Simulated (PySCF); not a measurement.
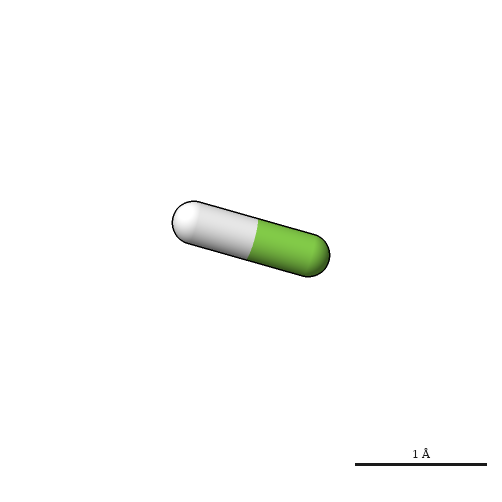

The picture shows a molecular structure as a stick model. Every bond is drawn as one stick, whatever its order. Colours: hydrogen white, fluorine green.

Computed geometry: PBE0-D4/def2-TZVP optimisation. No frequency run is at hand to confirm it as a minimum.

> Count the atoms of each element.

HF, 2 atoms: 1 hydrogen and 1 fluorine.

> How many bonds of each kind are drawn?

1 F–H. Sticks follow a distance rule.

> What is the point group of this geometry?

C∞v.

Run time: the PBE0-D4/def2-TZVP relaxation behind this (2 atoms in its input) took 4.3 s of wall time on 4 threads of Intel Xeon at 2.5 GHz. The host was shared, so the time is rough.
